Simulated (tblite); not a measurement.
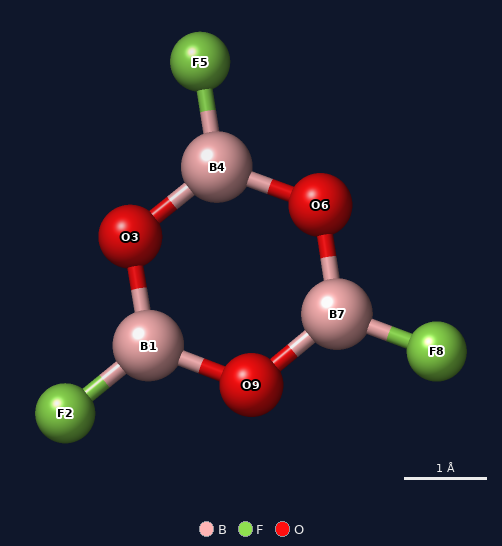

Fig. 1: The structure (ball-and-stick view, seen on its broad side; atoms are numbered from 1 in the order of the input). Bond lengths as drawn: B–F 1.31 Å and B–O 1.36 Å.

**B₃O₃F₃: polarizability calculation**

- system: B₃O₃F₃ ((FBO)3 ring)
- method: GFN2-xTB, U-SCC (tblite 0.8.0)

The geometry comes from this level: GFN2-xTB.

## Input (run.py)
```python
# GFN2-xTB finite-field polarizability
import json
import numpy as np
from tblite.interface import Calculator
from tblite.library import ffi

symbols = ["B", "F", "O", "B", "F", "O", "B", "F", "O"]
numbers = np.array([5, 9, 8, 5, 9, 8, 5, 9, 8])
positions = np.array([  # bohr
    [-0.535095, 0.573456, 2.434232],
    [-1.054826, 1.133458, 4.792327],
    [1.373415, 1.800418, 1.231969],
    [1.896813, 1.212959, -1.211919],
    [3.732398, 2.391996, -2.388822],
    [0.541369, -0.580770, -2.452316],
    [-1.360168, -1.788985, -1.220933],
    [-2.681880, -3.518859, -2.406850],
    [-1.912044, -1.223673, 1.222332],
])

def dipole(field):
    xtb = Calculator("GFN2-xTB", numbers, positions, charge=0, uhf=0)
    xtb.set("verbosity", 0)
    xtb.set("mixer-damping", 0.05)
    xtb.set("max-iter", 500)
    xtb.set("guess", 2)  # eeqbc
    xtb.set("temperature", 50 * 3.166811563e-6)  # kB T in hartree
    xtb.set("accuracy", 0.1)
    xtb.add("spin-polarization", 0.5)
    xtb.add("electric-field", ffi.new("double[3]", list(field)))
    return xtb.singlepoint()

F = 0.002  # field step, atomic units
wfn = dipole([0.0, 0.0, 0.0])
alpha = np.array([(dipole(F * v).get('dipole') - dipole(-F * v).get('dipole')) / (2 * F) for v in np.eye(3)])
print(f"E = {wfn.get('energy'):.8f} Eh")
print("polarizability tensor (bohr^3)")
for row in alpha:
    print("".join(f"{v:12.4f}" for v in row))
w = np.linalg.eigvalsh((alpha + alpha.T) / 2)
print("principal values", np.round(w, 3), " isotropic %.3f" % w.mean())
out = {k: np.asarray(wfn.get(k)).tolist() for k in ("energy", "gradient", "charges", "dipole", "orbital-energies", "orbital-occupations")}
out.update(symbols=symbols, positions=(positions * 0.529177210903).tolist(), alpha=alpha.tolist())
json.dump(out, open("results.json", "w"))
```

Run on 1 thread of Arm Neoverse V2, 24 GiB of memory available, shared host.

Launched with:
```bash
python run.py
```

## What the program printed
```
E = -30.52148031 Eh
polarizability tensor (bohr^3)
     21.7795      9.3278     -4.0849
      9.3278     20.2276      4.4493
     -4.0849      4.4493     28.4187
principal values [ 9.695 30.358 30.372]  isotropic 23.475
```

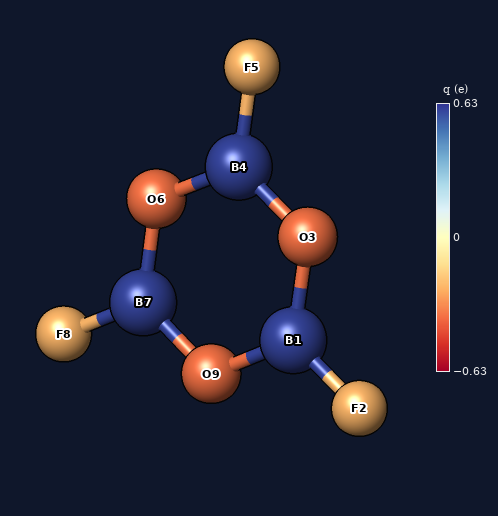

Fig. 2: Mulliken charges, as the colour of each atom (ball-and-stick view, seen at an oblique angle; atoms are numbered from 1 in the order of the input). By element: B +0.60, F −0.23 and O −0.37 e.

## Results in brief

- outcome: converged
- total energy: −30.521480 hartree
- basis functions: 36
- largest force: 0.008 eV/Å
- HOMO: −14.17 eV
- LUMO: −6.86 eV
- dipole moment: 0.01 D
- peak memory: 0.11 GiB

## Notes

Settings chosen away from the usual ones: accuracy; damping; etemp; field; guess; max_iter; spinpol.

The tblite run behind this (9 atoms in its input) took 0.22 s of wall time on one thread of Arm Neoverse V2. The machine was shared with other jobs.
